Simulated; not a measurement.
# Two runs on C$_{4}$Ge$_{3}$

System: C$_{4}$Ge$_{3}$, multiplicity 5.
Method of run A: UKS PBE0-D4/def2-SVP.

The geometry: PBE0-D4/def2-SVP start. Text and figures count atoms from 1; the logs count them from 0 in places.

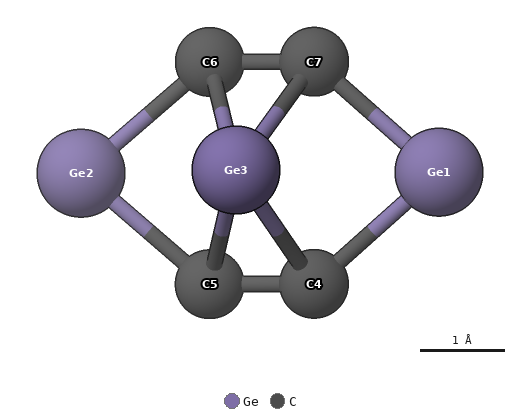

Fig. 1: The starting structure (ball-and-stick view, seen at a tilt; atoms are numbered from 1 in the order of the input). Sticks mark near contacts.

### The input, run A
```yaml
crystal:
  periodic: [false, false, false]
  atoms:
    - {symbol: Ge, position_ang: [1.031015, -1.001343, -1.628654]}
    - {symbol: Ge, position_ang: [-0.923215, 0.765200, 1.811043]}
    - {symbol: Ge, position_ang: [-0.499328, 1.094408, -0.846496]}
    - {symbol: C, position_ang: [1.475422, 0.228060, -0.074248]}
    - {symbol: C, position_ang: [0.906071, 0.743973, 0.928483]}
    - {symbol: C, position_ang: [-1.280314, -0.657609, 0.406143]}
    - {symbol: C, position_ang: [-0.709652, -1.172688, -0.596271]}
basis:
  gaussian: {orbitals: def2-SVP}
magnetization: {spin_polarized: true, initial_magnetization: 4}
hamiltonian: {xc: pbe0, dispersion: d4}
scf: {lower_state_search: "off"}
output: {orbitals: {seedname: orbitals}}
relax: {f_tol: 0.02, max_steps: 100}
```

Command:
```bash
dft run in.yaml --threads 4 --pin off --events-out ev --progress --plain --max-ram 4787MiB
```

Hardware: 4 threads of Arm Neoverse V2, 23 GiB of memory available, shared host.

### Output, shortened to warnings, some set-up lines, iterations and results (run A)
```
[...]
mean field evaluation 1: about -173618.5066 eV, gradient 5.9e1 eV
mean field evaluation 2: about -173461.0840 eV, gradient 1.5e2 eV
mean field evaluation 4: about -173641.6134 eV, gradient 8.0e0 eV
mean field evaluation 8: about -173642.0442 eV, gradient 3.6e-1 eV
mean field evaluation 16: about -173642.0735 eV, gradient 1.1e-2 eV
[... 34 lines ...]
relax step  28: F+E_penalty+E_count = -173644.22630739 eV  Δ(F+E_penalty+E_count) = -1.079e-1 eV  max|allowed force component| = 5.190e-1 eV/Å  Δτ_max = 0.1979 Å  (34 SCF …
mean field evaluation 256: about -173643.8588 eV, gradient 3.2e-6 eV
relax step  29: F+E_penalty+E_count = -173644.23713411 eV  Δ(F+E_penalty+E_count) = -1.083e-2 eV  max|allowed force component| = 9.984e-2 eV/Å  Δτ_max = 0.0366 Å  (30 SCF …
relax step  30: F+E_penalty+E_count = -173644.23568588 eV  Δ(F+E_penalty+E_count) = +1.448e-3 eV  max|allowed force component| = 7.467e-2 eV/Å  Δτ_max = 0.0656 Å  (30 SCF …
relax step  31: F+E_penalty+E_count = -173644.23844406 eV  Δ(F+E_penalty+E_count) = -1.310e-3 eV  max|allowed force component| = 5.227e-3 eV/Å  Δτ_max = 0.0231 Å  (33 SCF …
Total energy: -173644.23847074 eV, -6381.3080635074 hartree
Atom 0 at     0.363330    -1.461346    -1.766131 Å, force     0.001513     0.003107    -0.003142 eV/Å
Atom 1 at    -0.563978     0.129687     2.030836 Å, force     0.000510    -0.001926    -0.004774 eV/Å
Atom 2 at     0.641664     1.228226    -1.857815 Å, force    -0.000100    -0.003473    -0.000896 eV/Å
Atom 3 at     1.054006     1.243494     0.000853 Å, force     0.001075    -0.000720    -0.000180 eV/Å
Atom 4 at     0.812888     1.096854     1.232032 Å, force    -0.005115    -0.002144     0.001536 eV/Å
Atom 5 at    -1.363202    -0.968938     0.756942 Å, force     0.001209     0.003533     0.005227 eV/Å
Atom 6 at    -0.944710    -1.267975    -0.396716 Å, force     0.000908     0.001623     0.002229 eV/Å
Dipole moment:    -0.064129     0.013476     0.228136 e Å
Checks for a lower state left out: stability, starts, cluster_reference, orbital_swaps, neighbouring_geometries, increment
```

The input of run B differs as follows (lines with − go, lines with + come):
```diff
-magnetization: {spin_polarized: true, initial_magnetization: 4}
+magnetization: {spin_polarized: true, initial_magnetization: 2}
```

Predict how the results change.

With the same method and basis, run B lies 27.9 kcal/mol lower. The HOMO goes from −5.05 to −5.38 eV. The LUMO goes from −4.47 to −3.98 eV. The dipole moment goes from 1.14 to 0.64 D. On the same kind of shared host run B took about 0.53 times as long.

### Output, shortened to warnings, some set-up lines, iterations and results (run B)
```
[...]
mean field evaluation 1: about -173629.1859 eV, gradient 5.0e1 eV
mean field evaluation 2: about -173516.7634 eV, gradient 1.3e2 eV
mean field evaluation 4: about -173643.8636 eV, gradient 7.3e0 eV
mean field evaluation 8: about -173644.2322 eV, gradient 2.1e-1 eV
mean field evaluation 16: about -173644.2349 eV, gradient 3.8e-2 eV
[... 13 lines ...]
relax step  11: F+E_penalty+E_count = -173645.44607156 eV  Δ(F+E_penalty+E_count) = -1.606e-3 eV  max|allowed force component| = 1.102e-1 eV/Å  Δτ_max = 0.0087 Å  (30 SCF …
mean field evaluation 128: about -173645.0944 eV, gradient 1.7e-6 eV
relax step  12: F+E_penalty+E_count = -173645.44682028 eV  Δ(F+E_penalty+E_count) = -7.487e-4 eV  max|allowed force component| = 4.226e-2 eV/Å  Δτ_max = 0.0065 Å  (29 SCF …
relax step  13: F+E_penalty+E_count = -173645.44712109 eV  Δ(F+E_penalty+E_count) = -3.008e-4 eV  max|allowed force component| = 2.515e-2 eV/Å  Δτ_max = 0.0026 Å  (26 SCF …
relax step  14: F+E_penalty+E_count = -173645.44721328 eV  Δ(F+E_penalty+E_count) = -9.219e-5 eV  max|allowed force component| = 1.105e-3 eV/Å  Δτ_max = 0.0027 Å  (25 SCF …
Total energy: -173645.44723775 eV, -6381.3524848760 hartree
Atom 0 at     1.083591    -1.069020    -1.667152 Å, force     0.001105    -0.000263    -0.000143 eV/Å
Atom 1 at    -0.944774     0.764782     1.902301 Å, force     0.000404     0.000346     0.001026 eV/Å
Atom 2 at    -0.518422     1.133613    -0.876981 Å, force    -0.000238     0.000584    -0.000453 eV/Å
Atom 3 at     1.371897     0.146342    -0.137281 Å, force    -0.000932    -0.000274     0.000020 eV/Å
Atom 4 at     0.769133     0.691413     0.923556 Å, force    -0.000750    -0.000679    -0.000527 eV/Å
Atom 5 at    -1.182109    -0.561133     0.458071 Å, force    -0.000062     0.000510     0.000713 eV/Å
Atom 6 at    -0.579317    -1.105996    -0.602514 Å, force     0.000473    -0.000224    -0.000635 eV/Å
Dipole moment:    -0.045537     0.099745    -0.077228 e Å
Checks for a lower state left out: stability, starts, cluster_reference, orbital_swaps, neighbouring_geometries, increment
```

### The two runs side by side

| quantity | run A | run B |
| --- | --- | --- |
| outcome | converged | converged |
| total energy (hartree) | −6381.308064 | −6381.352485 |
| HOMO (eV) | −5.05 | −5.38 |
| LUMO (eV) | −4.47 | −3.98 |
| dipole moment (D) | 1.14 | 0.64 |
| ⟨S²⟩ | 6.053 | 2.014 |
| largest force (eV/Å) | 0.006 | 0.001 |
| basis functions | 152 | 152 |
| wall time (shared host) | 3 min | 94 s |
